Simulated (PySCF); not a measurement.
## Run report: Ca²⁺, atomic calculation

- system: Ca²⁺, configuration 1s2 2s2 2p6 3s2 3p6, multiplicity 1.
- method: unrestricted HF, cc-pVDZ-X2C, non-relativistic, point nucleus (PySCF)

### Input file
```python
from pyscf import gto, scf, dft, mp, cc
import basis_set_exchange as bse
mol = gto.M(atom="Ca 0 0 0", charge=2, spin=0, symmetry="D2h",
            basis=gto.basis.parse(bse.get_basis("cc-pVDZ-X2C", elements=["Ca"], fmt="nwchem", header=False)))
mf = scf.UHF(mol)
mf.irrep_nelec = {'Ag': (3, 3), 'B1u': (2, 2), 'B2u': (2, 2), 'B3u': (2, 2)}
mf.kernel()
```

The script is an equivalent of what the driver set up; the driver started from orbitals of its own, so the log can be shorter than this script's would be, and it computed the properties (radii, ⟨L²⟩, response) afterwards. It held the occupations shell by shell, which the script's counts by irreducible representation don't always enforce.

Launched within a batch (the task file carries these settings):
```bash
OMP_NUM_THREADS=1 python <driver script> TASK.json OUT
```

### Log (extracts)
```
damping factor = 0
level_shift factor = 0
DIIS = <class 'pyscf.scf.diis.CDIIS'>
diis_start_cycle = 1
diis_space = 10
diis_damp = 0
SCF conv_tol = 1e-09
SCF conv_tol_grad = None
number electrons alpha = 9  beta = 9
cycle= 1 E= -675.438562636083  delta_E= -2.27e-12  |g|= 1.59e-07  |ddm|= 5.55e-06
converged SCF energy = -675.438562636083  <S^2> = -5.3290705e-15  2S+1 = 1
```

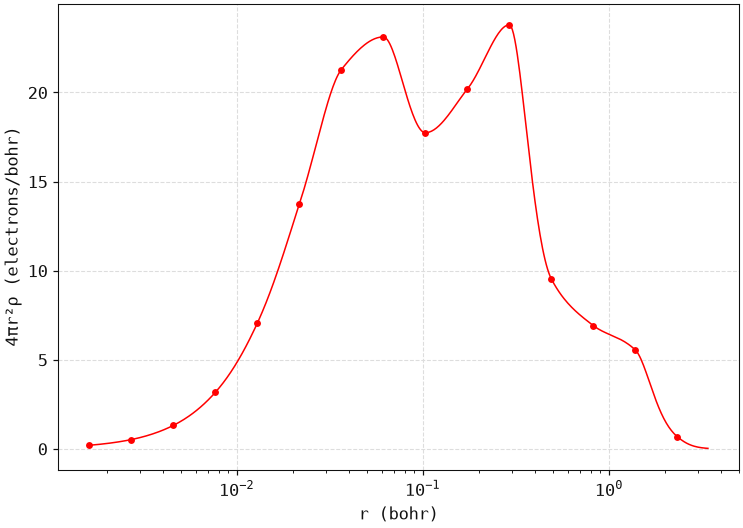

**Figure 1.** Spherically averaged radial density 4πr²ρ of the mean field; markers are the stored points, which are sparse, and the line is a monotone interpolation between them. The largest stored value is 23.8 electrons/bohr at r = 0.29 bohr. Root-mean-square radii of the shells: 1s 0.0892, 2p 0.363, 2s 0.394, 3s 1.24, 3p 1.37 bohr.

### Outcome

- outcome: converged
- total energy: −675.438563 hartree
- kinetic energy: 695.489109 hartree
- −E/T (1 by the virial theorem at the basis-set limit): 0.9712
- SCF iterations: 1
- hardware: 1 thread of Arm Neoverse N1, 40 GiB of memory available, shared host

### What is odd here

One thing in this input was made odd on purpose: basis contracted for another Hamiltonian. The program ran to the end. Its numbers are those of this setting; this run alone doesn't show how far the oddity moves them.

The PySCF run behind this needed 0.08 s on one thread of Arm Neoverse N1. The machine was shared with other jobs. Work shared with other runs, such as the integrals, isn't counted.
